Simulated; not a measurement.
**C$_{3}$H$_{10}$OSi: molecular dynamics (part 1 of 4)**

The run: molecular dynamics of C$_{3}$H$_{10}$OSi. Method and program: RKS B3LYP-D4/STO-3G.

It belongs to a series of runs on one base structure; here: dynamics from the start. Figures and captions count atoms from 1; the log counts them from 0 in places.

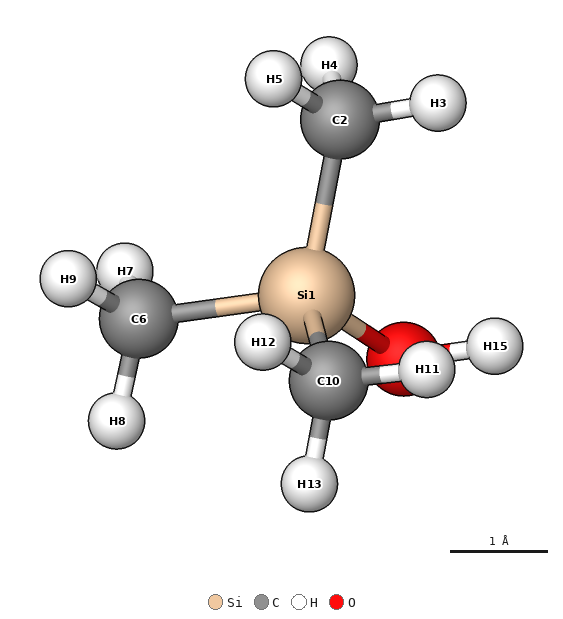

Fig. 1: The input geometry (ball-and-stick view, seen at a tilt; atoms are numbered from 1 in the order of the input).

The input:
```yaml
crystal:
  periodic: [false, false, false]
  atoms:
    - { symbol: Si, position_ang: [0.049526, -0.033951, 0.018224] }
    - { symbol: C, position_ang: [-0.010225, -0.080943, 1.899508] }
    - { symbol: H, position_ang: [-1.040184, -0.139387, 2.273965] }
    - { symbol: H, position_ang: [0.53793, -0.944094, 2.297383] }
    - { symbol: H, position_ang: [0.442868, 0.823893, 2.324114] }
    - { symbol: C, position_ang: [1.824637, 0.065373, -0.570827] }
    - { symbol: H, position_ang: [2.398488, -0.814912, -0.25502] }
    - { symbol: H, position_ang: [1.877952, 0.122129, -1.66524] }
    - { symbol: H, position_ang: [2.326258, 0.953377, -0.16593] }
    - { symbol: C, position_ang: [-0.919262, 1.470967, -0.566174] }
    - { symbol: H, position_ang: [-1.967797, 1.43154, -0.243682] }
    - { symbol: H, position_ang: [-0.484565, 2.393239, -0.159812] }
    - { symbol: H, position_ang: [-0.909981, 1.553539, -1.660368] }
    - { symbol: O, position_ang: [-0.569339, -1.480243, -0.664686] }
    - { symbol: H, position_ang: [-1.538704, -1.516628, -0.338556] }
basis:
  gaussian: { orbitals: STO-3G }
hamiltonian:
  xc: b3lyp
  dispersion: d4
md:
  timestep: 0.5
  n_steps: 166
  ensemble: nve
  temperature: 200.0
  initial_velocities: maxwell_boltzmann
  seed: 782335
  masses: [{ species: H, mass: 3.016 }]
```

Hardware: 1 thread of Arm Neoverse V1, 24 GiB of memory available, shared host.

Command:
```bash
dft run input.yaml --threads 1 --pin off --max-ram 2048MiB --backend cpu --events-out ev --progress --plain --runs-dir out
```

Output:
```
Engine: dft, aarch64-unknown-linux-gnu
Functional definition: B3LYP
  parameter a0 = 0.2
  parameter ax = 0.72
  parameter ac = 0.81
  exchange = (1 - a0 - ax)*slater_x + ax*b88_x + a0*exact_x
  correlation = (1 - ac)*vwn_rpa_c + ac*lyp_c
559 factors; integrals over basis functions are off by at most 2.1e-5 eV
mean field evaluation 1: about -13040.5735 eV, gradient 2.5e1 eV
mean field evaluation 2: about -13040.1268 eV, gradient 2.9e1 eV
mean field evaluation 4: about -13042.5720 eV, gradient 9.0e-1 eV
mean field evaluation 8: about -13042.4981 eV, gradient 1.3e-2 eV
mean field -13042.49810677 eV, -479.3029649010 hartree, gradient 2.1e-5 eV, S^2 0.000000; 0 other end points of the search recorded, 0 dependent functions left out
the calculation of the forces begins
reference -13042.49832610 eV, -479.3029729612 hartree; 25, 25 occupied and 14, 14 virtual orbitals, 559 factors
md step     0: t =     0.00 fs  T =   200.0 K  F+E_penalty+E_count = -13042.98051757 eV  E_kin = 0.336076 eV  conserved = -13042.64444158 eV  (21 SCF iters)
these checks for a lower state are left out or cut short: starts, cluster_reference, orbital_swaps, neighbouring_geometries, increment
559 factors; integrals over basis functions are off by at most 2.1e-5 eV
mean field evaluation 16: about -13042.4949 eV, gradient 1.6e-1 eV
mean field -13042.49503494 eV, -479.3028520133 hartree, gradient 9.9e-6 eV, S^2 0.000000; 0 other end points of the search recorded, 0 dependent functions left out
the calculation of the forces begins
reference -13042.49525428 eV, -479.3028600741 hartree; 25, 25 occupied and 14, 14 virtual orbitals, 559 factors
md step     1: t =     0.50 fs  T =   198.3 K  F+E_penalty+E_count = -13042.97757160 eV  E_kin = 0.333151 eV  conserved = -13042.64442017 eV  (25 SCF iters)
[... from here on the SCF iterations and repeated set-up lines of each step are left out, up to the last step ...]
md step     2: t =     1.00 fs  T =   193.1 K  F+E_penalty+E_count = -13042.96883673 eV  E_kin = 0.324483 eV  conserved = -13042.64435361 eV  (20 SCF iters)
md step     3: t =     1.50 fs  T =   185.1 K  F+E_penalty+E_count = -13042.95537037 eV  E_kin = 0.311120 eV  conserved = -13042.64425008 eV  (20 SCF iters)
md step     4: t =     2.00 fs  T =   175.4 K  F+E_penalty+E_count = -13042.93880921 eV  E_kin = 0.294684 eV  conserved = -13042.64412476 eV  (20 SCF iters)
md step     5: t =     2.50 fs  T =   164.9 K  F+E_penalty+E_count = -13042.92112838 eV  E_kin = 0.277131 eV  conserved = -13042.64399771 eV  (20 SCF iters)
md step     6: t =     3.00 fs  T =   155.0 K  F+E_penalty+E_count = -13042.90432655 eV  E_kin = 0.260436 eV  conserved = -13042.64389013 eV  (19 SCF iters)
md step     7: t =     3.50 fs  T =   146.6 K  F+E_penalty+E_count = -13042.89009485 eV  E_kin = 0.246275 eV  conserved = -13042.64381993 eV  (20 SCF iters)
md step     8: t =     4.00 fs  T =   140.3 K  F+E_penalty+E_count = -13042.87953798 eV  E_kin = 0.235740 eV  conserved = -13042.64379813 eV  (19 SCF iters)
md step     9: t =     4.50 fs  T =   136.4 K  F+E_penalty+E_count = -13042.87300684 eV  E_kin = 0.229182 eV  conserved = -13042.64382513 eV  (19 SCF iters)
md step    10: t =     5.00 fs  T =   134.6 K  F+E_penalty+E_count = -13042.87008332 eV  E_kin = 0.226191 eV  conserved = -13042.64389209 eV  (19 SCF iters)
md step    11: t =     5.50 fs  T =   134.3 K  F+E_penalty+E_count = -13042.86971420 eV  E_kin = 0.225731 eV  conserved = -13042.64398345 eV  (19 SCF iters)
md step    12: t =     6.00 fs  T =   134.7 K  F+E_penalty+E_count = -13042.87045913 eV  E_kin = 0.226379 eV  conserved = -13042.64407998 eV  (20 SCF iters)
md step    13: t =     6.50 fs  T =   134.9 K  F+E_penalty+E_count = -13042.87079469 eV  E_kin = 0.226632 eV  conserved = -13042.64416260 eV  (20 SCF iters)
md step    14: t =     7.00 fs  T =   134.0 K  F+E_penalty+E_count = -13042.86940968 eV  E_kin = 0.225193 eV  conserved = -13042.64421689 eV  (20 SCF iters)
md step    15: t =     7.50 fs  T =   131.6 K  F+E_penalty+E_count = -13042.86543312 eV  E_kin = 0.221198 eV  conserved = -13042.64423495 eV  (20 SCF iters)
md step    16: t =     8.00 fs  T =   127.6 K  F+E_penalty+E_count = -13042.85856308 eV  E_kin = 0.214347 eV  conserved = -13042.64421595 eV  (20 SCF iters)
md step    17: t =     8.50 fs  T =   121.9 K  F+E_penalty+E_count = -13042.84908589 eV  E_kin = 0.204921 eV  conserved = -13042.64416462 eV  (20 SCF iters)
md step    18: t =     9.00 fs  T =   115.3 K  F+E_penalty+E_count = -13042.83780092 eV  E_kin = 0.193710 eV  conserved = -13042.64409064 eV  (20 SCF iters)
md step    19: t =     9.50 fs  T =   108.2 K  F+E_penalty+E_count = -13042.82587273 eV  E_kin = 0.181867 eV  conserved = -13042.64400572 eV  (20 SCF iters)
md step    20: t =    10.00 fs  T =   101.6 K  F+E_penalty+E_count = -13042.81464549 eV  E_kin = 0.170723 eV  conserved = -13042.64392211 eV  (22 SCF iters)
md step    21: t =    10.50 fs  T =    96.2 K  F+E_penalty+E_count = -13042.80544822 eV  E_kin = 0.161597 eV  conserved = -13042.64385087 eV  (20 SCF iters)
md step    22: t =    11.00 fs  T =    92.6 K  F+E_penalty+E_count = -13042.79941696 eV  E_kin = 0.155616 eV  conserved = -13042.64380083 eV  (20 SCF iters)
md step    23: t =    11.50 fs  T =    91.4 K  F+E_penalty+E_count = -13042.79735206 eV  E_kin = 0.153574 eV  conserved = -13042.64377787 eV  (20 SCF iters)
md step    24: t =    12.00 fs  T =    92.7 K  F+E_penalty+E_count = -13042.79962193 eV  E_kin = 0.155838 eV  conserved = -13042.64378427 eV  (20 SCF iters)
md step    25: t =    12.50 fs  T =    96.6 K  F+E_penalty+E_count = -13042.80612107 eV  E_kin = 0.162301 eV  conserved = -13042.64382000 eV  (20 SCF iters)
md step    26: t =    13.00 fs  T =   102.6 K  F+E_penalty+E_count = -13042.81627841 eV  E_kin = 0.172397 eV  conserved = -13042.64388095 eV  (20 SCF iters)
md step    27: t =    13.50 fs  T =   110.2 K  F+E_penalty+E_count = -13042.82911978 eV  E_kin = 0.185159 eV  conserved = -13042.64396057 eV  (20 SCF iters)
md step    28: t =    14.00 fs  T =   118.6 K  F+E_penalty+E_count = -13042.84337384 eV  E_kin = 0.199324 eV  conserved = -13042.64405002 eV  (20 SCF iters)
md step    29: t =    14.50 fs  T =   127.0 K  F+E_penalty+E_count = -13042.85761438 eV  E_kin = 0.213475 eV  conserved = -13042.64413906 eV  (20 SCF iters)
md step    30: t =    15.00 fs  T =   134.6 K  F+E_penalty+E_count = -13042.87042561 eV  E_kin = 0.226209 eV  conserved = -13042.64421687 eV  (20 SCF iters)
md step    31: t =    15.50 fs  T =   140.6 K  F+E_penalty+E_count = -13042.88057437 eV  E_kin = 0.236301 eV  conserved = -13042.64427337 eV  (20 SCF iters)
md step    32: t =    16.00 fs  T =   144.5 K  F+E_penalty+E_count = -13042.88716899 eV  E_kin = 0.242868 eV  conserved = -13042.64430087 eV  (20 SCF iters)
md step    33: t =    16.50 fs  T =   146.1 K  F+E_penalty+E_count = -13042.88978141 eV  E_kin = 0.245486 eV  conserved = -13042.64429507 eV  (20 SCF iters)
md step    34: t =    17.00 fs  T =   145.4 K  F+E_penalty+E_count = -13042.88851204 eV  E_kin = 0.244256 eV  conserved = -13042.64425641 eV  (20 SCF iters)
md step    35: t =    17.50 fs  T =   142.7 K  F+E_penalty+E_count = -13042.88397896 eV  E_kin = 0.239788 eV  conserved = -13042.64419064 eV  (19 SCF iters)
md step    36: t =    18.00 fs  T =   138.7 K  F+E_penalty+E_count = -13042.87722471 eV  E_kin = 0.233116 eV  conserved = -13042.64410837 eV  (20 SCF iters)
md step    37: t =    18.50 fs  T =   134.2 K  F+E_penalty+E_count = -13042.86954825 eV  E_kin = 0.225525 eV  conserved = -13042.64402345 eV  (20 SCF iters)
md step    38: t =    19.00 fs  T =   129.9 K  F+E_penalty+E_count = -13042.86228682 eV  E_kin = 0.218336 eV  conserved = -13042.64395055 eV  (20 SCF iters)
md step    39: t =    19.50 fs  T =   126.6 K  F+E_penalty+E_count = -13042.85658705 eV  E_kin = 0.212685 eV  conserved = -13042.64390210 eV  (19 SCF iters)
md step    40: t =    20.00 fs  T =   124.6 K  F+E_penalty+E_count = -13042.85321178 eV  E_kin = 0.209326 eV  conserved = -13042.64388555 eV  (20 SCF iters)
md step    41: t =    20.50 fs  T =   124.1 K  F+E_penalty+E_count = -13042.85242895 eV  E_kin = 0.208523 eV  conserved = -13042.64390618 eV  (20 SCF iters)
md step    42: t =    21.00 fs  T =   125.0 K  F+E_penalty+E_count = -13042.85398049 eV  E_kin = 0.210031 eV  conserved = -13042.64394932 eV  (20 SCF iters)
md step    43: t =    21.50 fs  T =   126.9 K  F+E_penalty+E_count = -13042.85719863 eV  E_kin = 0.213190 eV  conserved = -13042.64400860 eV  (21 SCF iters)
md step    44: t =    22.00 fs  T =   129.2 K  F+E_penalty+E_count = -13042.86115565 eV  E_kin = 0.217085 eV  conserved = -13042.64407096 eV  (20 SCF iters)
md step    45: t =    22.50 fs  T =   131.4 K  F+E_penalty+E_count = -13042.86487139 eV  E_kin = 0.220747 eV  conserved = -13042.64412413 eV  (20 SCF iters)
md step    46: t =    23.00 fs  T =   132.9 K  F+E_penalty+E_count = -13042.86750534 eV  E_kin = 0.223346 eV  conserved = -13042.64415947 eV  (20 SCF iters)
md step    47: t =    23.50 fs  T =   133.5 K  F+E_penalty+E_count = -13042.86849729 eV  E_kin = 0.224325 eV  conserved = -13042.64417196 eV  (20 SCF iters)
md step    48: t =    24.00 fs  T =   133.0 K  F+E_penalty+E_count = -13042.86763992 eV  E_kin = 0.223478 eV  conserved = -13042.64416233 eV  (20 SCF iters)
md step    49: t =    24.50 fs  T =   131.5 K  F+E_penalty+E_count = -13042.86507448 eV  E_kin = 0.220940 eV  conserved = -13042.64413471 eV  (20 SCF iters)
md step    50: t =    25.00 fs  T =   129.2 K  F+E_penalty+E_count = -13042.86122846 eV  E_kin = 0.217133 eV  conserved = -13042.64409558 eV  (20 SCF iters)
md step    51: t =    25.50 fs  T =   126.6 K  F+E_penalty+E_count = -13042.85671557 eV  E_kin = 0.212663 eV  conserved = -13042.64405215 eV  (20 SCF iters)
md step    52: t =    26.00 fs  T =   123.9 K  F+E_penalty+E_count = -13042.85222276 eV  E_kin = 0.208212 eV  conserved = -13042.64401106 eV  (20 SCF iters)
md step    53: t =    26.50 fs  T =   121.7 K  F+E_penalty+E_count = -13042.84840449 eV  E_kin = 0.204427 eV  conserved = -13042.64397772 eV  (20 SCF iters)
md step    54: t =    27.00 fs  T =   120.1 K  F+E_penalty+E_count = -13042.84579673 eV  E_kin = 0.201841 eV  conserved = -13042.64395550 eV  (19 SCF iters)
md step    55: t =    27.50 fs  T =   119.5 K  F+E_penalty+E_count = -13042.84475875 eV  E_kin = 0.200812 eV  conserved = -13042.64394663 eV  (19 SCF iters)
md step    56: t =    28.00 fs  T =   119.9 K  F+E_penalty+E_count = -13042.84544027 eV  E_kin = 0.201489 eV  conserved = -13042.64395104 eV  (20 SCF iters)
md step    57: t =    28.50 fs  T =   121.3 K  F+E_penalty+E_count = -13042.84777619 eV  E_kin = 0.203808 eV  conserved = -13042.64396797 eV  (19 SCF iters)
md step    58: t =    29.00 fs  T =   123.5 K  F+E_penalty+E_count = -13042.85150104 eV  E_kin = 0.207506 eV  conserved = -13042.64399535 eV  (18 SCF iters)
md step    59: t =    29.50 fs  T =   126.3 K  F+E_penalty+E_count = -13042.85618275 eV  E_kin = 0.212152 eV  conserved = -13042.64403032 eV  (19 SCF iters)
md step    60: t =    30.00 fs  T =   129.3 K  F+E_penalty+E_count = -13042.86127060 eV  E_kin = 0.217202 eV  conserved = -13042.64406890 eV  (19 SCF iters)
md step    61: t =    30.50 fs  T =   132.1 K  F+E_penalty+E_count = -13042.86615571 eV  E_kin = 0.222049 eV  conserved = -13042.64410706 eV  (19 SCF iters)
md step    62: t =    31.00 fs  T =   134.6 K  F+E_penalty+E_count = -13042.87023702 eV  E_kin = 0.226096 eV  conserved = -13042.64414061 eV  (19 SCF iters)
md step    63: t =    31.50 fs  T =   136.2 K  F+E_penalty+E_count = -13042.87298834 eV  E_kin = 0.228822 eV  conserved = -13042.64416588 eV  (19 SCF iters)
md step    64: t =    32.00 fs  T =   136.8 K  F+E_penalty+E_count = -13042.87401756 eV  E_kin = 0.229838 eV  conserved = -13042.64417970 eV  (19 SCF iters)
md step    65: t =    32.50 fs  T =   136.2 K  F+E_penalty+E_count = -13042.87311148 eV  E_kin = 0.228931 eV  conserved = -13042.64418087 eV  (22 SCF iters)
md step    66: t =    33.00 fs  T =   134.5 K  F+E_penalty+E_count = -13042.87025526 eV  E_kin = 0.226085 eV  conserved = -13042.64416987 eV  (19 SCF iters)
md step    67: t =    33.50 fs  T =   131.8 K  F+E_penalty+E_count = -13042.86562349 eV  E_kin = 0.221475 eV  conserved = -13042.64414890 eV  (19 SCF iters)
md step    68: t =    34.00 fs  T =   128.2 K  F+E_penalty+E_count = -13042.85954264 eV  E_kin = 0.215420 eV  conserved = -13042.64412229 eV  (18 SCF iters)
md step    69: t =    34.50 fs  T =   124.0 K  F+E_penalty+E_count = -13042.85242856 eV  E_kin = 0.208334 eV  conserved = -13042.64409457 eV  (19 SCF iters)
md step    70: t =    35.00 fs  T =   119.4 K  F+E_penalty+E_count = -13042.84471471 eV  E_kin = 0.200645 eV  conserved = -13042.64406987 eV  (18 SCF iters)
md step    71: t =    35.50 fs  T =   114.7 K  F+E_penalty+E_count = -13042.83678645 eV  E_kin = 0.192735 eV  conserved = -13042.64405126 eV  (19 SCF iters)
md step    72: t =    36.00 fs  T =   110.0 K  F+E_penalty+E_count = -13042.82893599 eV  E_kin = 0.184897 eV  conserved = -13042.64403946 eV  (19 SCF iters)
md step    73: t =    36.50 fs  T =   105.5 K  F+E_penalty+E_count = -13042.82135081 eV  E_kin = 0.177318 eV  conserved = -13042.64403313 eV  (19 SCF iters)
md step    74: t =    37.00 fs  T =   101.2 K  F+E_penalty+E_count = -13042.81413437 eV  E_kin = 0.170105 eV  conserved = -13042.64402924 eV  (19 SCF iters)
md step    75: t =    37.50 fs  T =    97.2 K  F+E_penalty+E_count = -13042.80735055 eV  E_kin = 0.163326 eV  conserved = -13042.64402467 eV  (18 SCF iters)
md step    76: t =    38.00 fs  T =    93.5 K  F+E_penalty+E_count = -13042.80107243 eV  E_kin = 0.157055 eV  conserved = -13042.64401711 eV  (19 SCF iters)
md step    77: t =    38.50 fs  T =    90.1 K  F+E_penalty+E_count = -13042.79541712 eV  E_kin = 0.151411 eV  conserved = -13042.64400615 eV  (19 SCF iters)
md step    78: t =    39.00 fs  T =    87.2 K  F+E_penalty+E_count = -13042.79055188 eV  E_kin = 0.146558 eV  conserved = -13042.64399354 eV  (19 SCF iters)
md step    79: t =    39.50 fs  T =    84.9 K  F+E_penalty+E_count = -13042.78666812 eV  E_kin = 0.142685 eV  conserved = -13042.64398284 eV  (19 SCF iters)
md step    80: t =    40.00 fs  T =    83.3 K  F+E_penalty+E_count = -13042.78393044 eV  E_kin = 0.139953 eV  conserved = -13042.64397707 eV  (19 SCF iters)
md step    81: t =    40.50 fs  T =    82.4 K  F+E_penalty+E_count = -13042.78242293 eV  E_kin = 0.138444 eV  conserved = -13042.64397913 eV  (19 SCF iters)
md step    82: t =    41.00 fs  T =    82.2 K  F+E_penalty+E_count = -13042.78210731 eV  E_kin = 0.138117 eV  conserved = -13042.64398987 eV  (19 SCF iters)
md step    83: t =    41.50 fs  T =    82.6 K  F+E_penalty+E_count = -13042.78281216 eV  E_kin = 0.138805 eV  conserved = -13042.64400754 eV  (19 SCF iters)
md step    84: t =    42.00 fs  T =    83.5 K  F+E_penalty+E_count = -13042.78425866 eV  E_kin = 0.140230 eV  conserved = -13042.64402852 eV  (19 SCF iters)
md step    85: t =    42.50 fs  T =    84.5 K  F+E_penalty+E_count = -13042.78611575 eV  E_kin = 0.142068 eV  conserved = -13042.64404815 eV  (19 SCF iters)
md step    86: t =    43.00 fs  T =    85.7 K  F+E_penalty+E_count = -13042.78807089 eV  E_kin = 0.144009 eV  conserved = -13042.64406233 eV  (19 SCF iters)
md step    87: t =    43.50 fs  T =    86.8 K  F+E_penalty+E_count = -13042.78989633 eV  E_kin = 0.145828 eV  conserved = -13042.64406796 eV  (19 SCF iters)
md step    88: t =    44.00 fs  T =    87.7 K  F+E_penalty+E_count = -13042.79149650 eV  E_kin = 0.147432 eV  conserved = -13042.64406405 eV  (19 SCF iters)
md step    89: t =    44.50 fs  T =    88.6 K  F+E_penalty+E_count = -13042.79292475 eV  E_kin = 0.148873 eV  conserved = -13042.64405163 eV  (22 SCF iters)
md step    90: t =    45.00 fs  T =    89.5 K  F+E_penalty+E_count = -13042.79436802 eV  E_kin = 0.150335 eV  conserved = -13042.64403346 eV  (19 SCF iters)
md step    91: t =    45.50 fs  T =    90.5 K  F+E_penalty+E_count = -13042.79611070 eV  E_kin = 0.152091 eV  conserved = -13042.64402001 eV  (18 SCF iters)
md step    92: t =    46.00 fs  T =    91.9 K  F+E_penalty+E_count = -13042.79845340 eV  E_kin = 0.154446 eV  conserved = -13042.64400785 eV  (19 SCF iters)
md step    93: t =    46.50 fs  T =    93.8 K  F+E_penalty+E_count = -13042.80166430 eV  E_kin = 0.157668 eV  conserved = -13042.64399633 eV  (19 SCF iters)
md step    94: t =    47.00 fs  T =    96.4 K  F+E_penalty+E_count = -13042.80592573 eV  E_kin = 0.161932 eV  conserved = -13042.64399379 eV  (19 SCF iters)
md step    95: t =    47.50 fs  T =    99.5 K  F+E_penalty+E_count = -13042.81127308 eV  E_kin = 0.167271 eV  conserved = -13042.64400173 eV  (19 SCF iters)
```

The B3LYP-D4/STO-3G dynamics run behind this (15 atoms in its input) took 8.1 min of wall time on one thread of Arm Neoverse V1. The machine was shared with other jobs. The program was a development build.
